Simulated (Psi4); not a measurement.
Excited-state calculation, with input and output: Cl$_{2}$

- system: Cl$_{2}$
- method: TDHF/6-31G*, RHF (Psi4 1.11)

The geometry comes from this level: PBE0-D4/def2-TZVP.

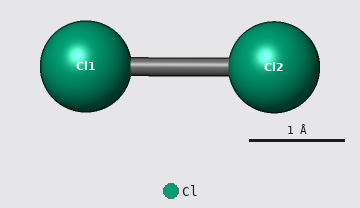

The input geometry (ball-and-stick view, seen on its broad side; atoms are numbered from 1 in the order of the input). Bond lengths as drawn: Cl–Cl 1.98 Å.

Input file (run.py)
```python
import psi4

psi4.set_memory('1600 MB')
psi4.set_num_threads(1)
psi4.set_output_file('cl2.out', False)

molecule = psi4.geometry("""
0 1
Cl     1.59812249    -0.53214688     0.81938525
Cl    -1.59812249     0.53214688    -0.81938525
units au
symmetry c1
""")

psi4.set_options({
    'basis': '6-31G*',
    'puream': True,
    'scf_type': 'pk',
    'save_jk': True,
})

from psi4.driver.procrouting.response.scf_response import tdscf_excitations
e, wfn = psi4.energy('scf', return_wfn=True)
states = tdscf_excitations(wfn, states=3, tda=False)
for k, s in enumerate(states, 1):
    print(f"root {k}: {s['EXCITATION ENERGY'] * 27.211386:.4f} eV  f = {s['OSCILLATOR STRENGTH (LEN)']:.4f}  {s['SYMMETRY']}")
print('E =', round(e, 9))
for k, v in sorted(psi4.core.scalar_variables().items()):
    print(f'{k:45s} {v:18.10f}')
```

Launch command:
```bash
python run.py
```

Log
```
Psi4 1.11 release

   => Loading Basis Set <=

    Name: 6-31G*
    Role: ORBITAL
    Keyword: BASIS

         ---------------------------------------------------------
                                   SCF
                              RHF Reference
                        1 Threads,   1525 MiB Core
         ---------------------------------------------------------

  ==> Geometry <==

    Molecular point group: c1
    Full point group: D_inf_h

    Geometry (in Bohr), charge = 0, multiplicity = 1:

       Center              X                  Y                   Z               Mass
    ------------   -----------------  -----------------  -----------------  -----------------
         CL           1.873117183428    -0.000000000000    -0.000000000000    34.968852682000
         CL          -1.873117183428     0.000000000000     0.000000000000    34.968852682000

  Running in c1 symmetry.

  Rotational constants: A = ************  B =      0.24533  C =      0.24533 [cm^-1]
  Rotational constants: A = ************  B =   7354.84727  C =   7354.84727 [MHz]
  Nuclear repulsion =   77.144132400468280

  Charge       = 0
  Multiplicity = 1
  Electrons    = 34
  Nalpha       = 17
  Nbeta        = 17

  ==> Algorithm <==

  SCF Algorithm Type is PK.
  DIIS enabled.
  MOM disabled.
  Fractional occupation disabled.
  Guess Type is SAD.
  Energy threshold   = 1.00e-06
  Density threshold  = 1.00e-06
  Integral threshold = 1.00e-12

  ==> Primary Basis <==

  Basis Set: 6-31G*
    Blend: 6-31G*
    Number of shells: 16
    Number of basis functions: 36
    Number of Cartesian functions: 38
    Spherical Harmonics?: true
    Max angular momentum: 2

  ==> Integral Setup <==

  Using in-core PK algorithm.
   Calculation information:
      Number of atoms:                   2
      Number of AO shells:              16
      Number of primitives:             54
      Number of atomic orbitals:        38
      Number of basis functions:        36

      Integral cutoff                 1.00e-12
      Number of threads:                 1

  Performing in-core PK
  Using 444222 doubles for integral storage.
  We computed 8636 shell quartets total.
  Whereas there are 9316 unique shell quartets.

  ==> DiskJK: Disk-Based J/K Matrices <==

    J tasked:                  Yes
    K tasked:                  Yes
    wK tasked:                  No
    Memory [MiB]:             1144
    Schwarz Cutoff:          1E-12

  Minimum eigenvalue in the overlap matrix is 3.3741705363E-02.
  Reciprocal condition number of the overlap matrix is 1.1365686343E-02.
    Using symmetric orthogonalization.

  ==> Pre-Iterations <==

  SCF Guess: Superposition of Atomic Densities via on-the-fly atomic UHF (no occupation information).

   -------------------------
    Irrep   Nso     Nmo
   -------------------------
     A         36      36
   -------------------------
    Total      36      36
   -------------------------

  ==> Iterations <==

                        Total Energy        Delta E     RMS |[F,P]|

   @RHF iter SAD:  -918.78585173140209   -9.18786e+02   0.00000e+00
   @RHF iter   1:  -918.89499443962109   -1.09143e-01   4.28447e-03 ADIIS/DIIS
   @RHF iter   2:  -918.90779997891673   -1.28055e-02   1.48554e-03 ADIIS/DIIS
   @RHF iter   3:  -918.90916675848553   -1.36678e-03   2.54089e-04 ADIIS/DIIS
   @RHF iter   4:  -918.90925277216400   -8.60137e-05   3.75887e-05 DIIS
   @RHF iter   5:  -918.90925459567450   -1.82351e-06   4.56306e-06 DIIS
   @RHF iter   6:  -918.90925461856966   -2.28952e-08   5.26664e-07 DIIS
  Energy and wave function converged.

  ==> Post-Iterations <==

    Orbital Energies [Eh]
    ---------------------

    Doubly Occupied:

       1A   -104.878558     2A   -104.878535     3A    -10.617044
       4A    -10.616912     5A     -8.086196     6A     -8.086008
       7A     -8.080697     8A     -8.080697     9A     -8.080694
      10A     -8.080694    11A     -1.229773    12A     -1.017762
      13A     -0.599553    14A     -0.572903    15A     -0.572903
      16A     -0.447490    17A     -0.447490

    Virtual:

      18A      0.036839    19A      0.499685    20A      0.566533
      21A      0.570508    22A      0.592133    23A      0.592133
      24A      0.642138    25A      0.642138    26A      0.726817
      27A      0.958389    28A      0.958389    29A      1.052304
      30A      1.085698    31A      1.085698    32A      1.120936
      33A      1.120936    34A      1.258464    35A      1.258464
      36A      1.606316

    Final Occupation by Irrep:
              A
    DOCC [    17 ]
    NA   [    17 ]
    NB   [    17 ]

  @RHF Final Energy:  -918.90925461856966

   => Energetics <=

    Nuclear Repulsion Energy =             77.1441324004682798
    One-Electron Energy =               -1423.3590293504082638
    Two-Electron Energy =                 427.3056423313701089
    Total Energy =                       -918.9092546185697756

Computation Completed

Properties will be evaluated at   0.000000,   0.000000,   0.000000 [a0]

Properties computed using the SCF density matrix

 Multipole Moments:

 ------------------------------------------------------------------------------------
     Multipole            Electronic (a.u.)      Nuclear  (a.u.)        Total (a.u.)
 ------------------------------------------------------------------------------------

 L = 1.  Multiply by 2.5417464519 to convert [e a0] to [Debye]
 Dipole X            :         -0.0000000            0.0000000           -0.0000000
 Dipole Y            :          0.0000000            0.0000000            0.0000000
 Dipole Z            :          0.0000000            0.0000000            0.0000000
 Magnitude           :                                                    0.0000000

 ------------------------------------------------------------------------------------

	total time  =          1 seconds =       0.02 minutes

******************************************************************************************
**********                               WARNING                                **********
**********       The names of excited state variables changed between 1.5       **********
**********     and 1.6. For a quick solution, remove the symmetry specifier     **********
**********   from the variable name. For full details, see 'Notes on Psivars'   **********
**********                        in the documentation.                         **********
******************************************************************************************

         ---------------------------------------------------------
                         TDSCF excitation energies
         ---------------------------------------------------------

  ==> Options <==

     Residual threshold  : 1.0000e-04
     Initial guess       : denominators
     Reference           : RHF
     Solver type         : RPA (Hamiltonian)

  ==> Requested Excitations <==

      3 singlet states with A symmetry

  ==> Seeking the lowest 3 singlet states with A symmetry

                        Generalized Hamiltonian Solver

  ==> Options <==

    Max number of iterations        = 60
    Eigenvector tolerance           = 1.0000e-04
    Max number of expansion vectors = 600

  => Iterations <=
                              Max[D[value]]     Max[|R|]   # vectors
  HamiltonianSolver iter   1:   2.92273e-01  2.33981e-01     12
  HamiltonianSolver iter   2:   1.35400e-02  3.62378e-02     18
  HamiltonianSolver iter   3:   2.72852e-04  3.39576e-03     24
  HamiltonianSolver iter   4:   1.24845e-06  3.54156e-04     30
  HamiltonianSolver iter   5:   1.01076e-08  2.75453e-05     36      Converged

******************************************************************************************
**********                               WARNING                                **********
**********  Length-gauge rotatory strengths are **NOT** gauge-origin invariant  **********
******************************************************************************************

                                    Excitation Energy         Total Energy        Oscillator Strength             Rotatory Strength
     #   Sym: GS->ES (Trans)        au              eV              au          au (length)    au (velocity)    au (length)    au (velocity)
    ---- -------------------- --------------- --------------- --------------- --------------- --------------- --------------- ---------------
     1        A->A (1 A)       0.15653         4.25931        -918.75273       0.0000          0.0013          0.0000          0.0000
     2        A->A (1 A)       0.15653         4.25931        -918.75273       0.0000          0.0013          0.0000          0.0000
     3        A->A (1 A)       0.27861         7.58140        -918.63064       0.0000          0.0000          0.0000          0.0000

Contributing excitations and de-excitations
Only contributions with abs(coeff) > 1.00e-01 will be printed:

Excited State    1 (1 A):   0.15653 au   291.09 nm f = 0.0000
  Sums of squares: Xssq =  1.005445e+00; Yssq =  5.444695e-03; Xssq - Yssq =  1.000000e+00
     16a  ->  18a    -0.994487 (98.900%)

Excited State    2 (1 A):   0.15653 au   291.09 nm f = 0.0000
  Sums of squares: Xssq =  1.005445e+00; Yssq =  5.444695e-03; Xssq - Yssq =  1.000000e+00
     17a  ->  18a     0.994487 (98.900%)

Excited State    3 (1 A):   0.27861 au   163.54 nm f = 0.0000
  Sums of squares: Xssq =  1.001819e+00; Yssq =  1.819185e-03; Xssq - Yssq =  1.000000e+00
     14a  ->  18a    -0.988233 (97.661%)

******************************************************************************************
**********                               WARNING                                **********
**********       The names of excited state variables changed between 1.5       **********
**********     and 1.6. For a quick solution, remove the symmetry specifier     **********
**********   from the variable name. For full details, see 'Notes on Psivars'   **********
**********                        in the documentation.                         **********
******************************************************************************************
```

Standard output
```
root 1: 4.2593 eV  f = 0.0000  A
root 2: 4.2593 eV  f = 0.0000  A
root 3: 7.5814 eV  f = 0.0000  A
E = -918.909254619
CURRENT ENERGY                                   -918.9092546186
CURRENT REFERENCE ENERGY                         -918.9092546186
DD SOLVATION ENERGY                                 0.0000000000
HF KINETIC ENERGY                                 919.2834835430
HF POTENTIAL ENERGY                             -1838.1927381616
HF TOTAL ENERGY                                  -918.9092546186
HF VIRIAL RATIO                                     1.9995929124
NUCLEAR REPULSION ENERGY                           77.1441324005
ONE-ELECTRON ENERGY                             -1423.3590293504
PCM POLARIZATION ENERGY                             0.0000000000
PE ENERGY                                           0.0000000000
SCF ITERATION ENERGY                             -918.9092546186
SCF ITERATIONS                                      6.0000000000
SCF TOTAL ENERGY                                 -918.9092546186
TWO-ELECTRON ENERGY                               427.3056423314
```

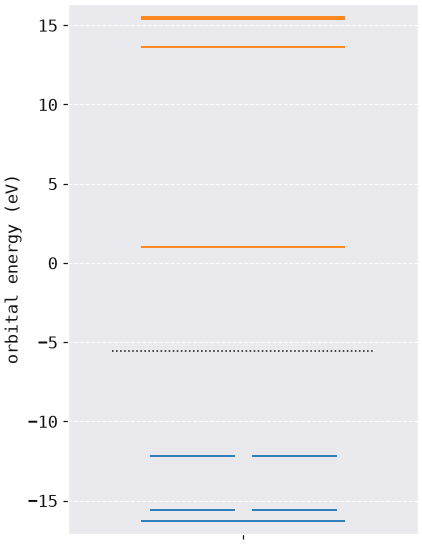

Orbital energies near the frontier; the dotted line parts filled from empty levels, and levels within 0.02 eV of each other stand side by side. Highest filled −12.18 eV, lowest empty 1.00 eV, 13.18 eV apart.

Summary

```json
{"quantity": "outcome", "value": "converged"}
{"quantity": "total energy", "value": "−918.909255 hartree"}
{"quantity": "basis functions", "value": "36"}
{"quantity": "HOMO", "value": "−12.18 eV"}
{"quantity": "LUMO", "value": "1.00 eV"}
{"quantity": "dipole moment", "value": "0.00 D"}
{"quantity": "lowest excitation", "value": "4.26 eV"}
{"quantity": "hardware", "value": "1 thread of Intel Xeon @ 2.70GHz, 189 GiB of memory available, shared host"}
{"quantity": "wall time", "value": "3.3 s"}
{"quantity": "peak memory", "value": "0.2 GiB"}
```
